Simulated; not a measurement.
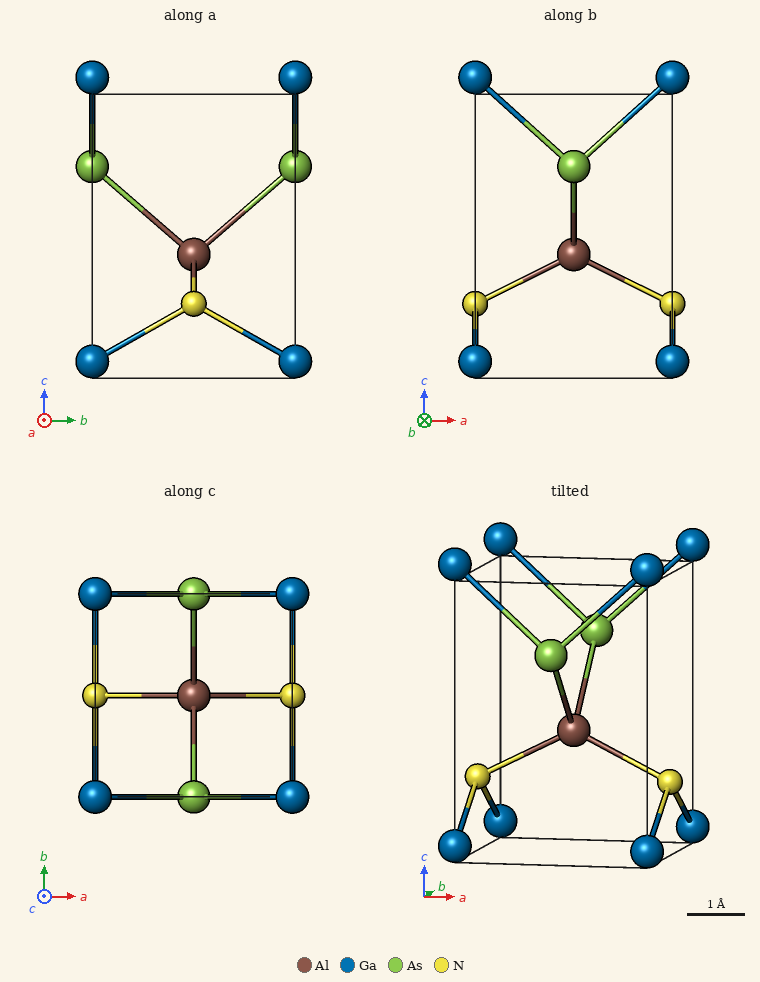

Ball-and-stick drawing of the structure, looking along the a axis, along the b axis, along the c axis and slightly off an axis. One conventional unit cell is framed, with atoms on its boundary repeated.

Lattice parameters: a = 3.509 Å, b = 3.611 Å, c = 5.052 Å, α = 90.00°, β = 90.00°, γ = 90.00°. Put a along x and b in the xy plane.

Q: Convert the drawing into a POSCAR file, with free fractional coordinates to two decimals.

A:
```
Al Ga As N
1.0
     3.509    0.000    0.000
     0.000    3.611    0.000
     0.000    0.000    5.052
Al Ga As N
1 1 1 1
Direct
  0.50 0.50 0.44
  0.00 0.00 0.06
  0.50 0.00 0.74
  0.00 0.50 0.26
```

The structure comes from a structure type filled with these elements by a generator (whether the compound takes this form wasn't checked). Earlier steps of the study, as a rule a relaxation of our own, may have changed the cell and positions, so they can lie some per cent off the listed ones. The program was used for an electronic-structure calculation on it.

The run behind this (4 atoms in its input, 2 SCF iterations) took 24 s of wall time on 2 threads of Intel Xeon at 2.5 GHz (Skylake/Cascade Lake), with a peak memory of 0.69 GiB. The host was shared, and the program was a development build.
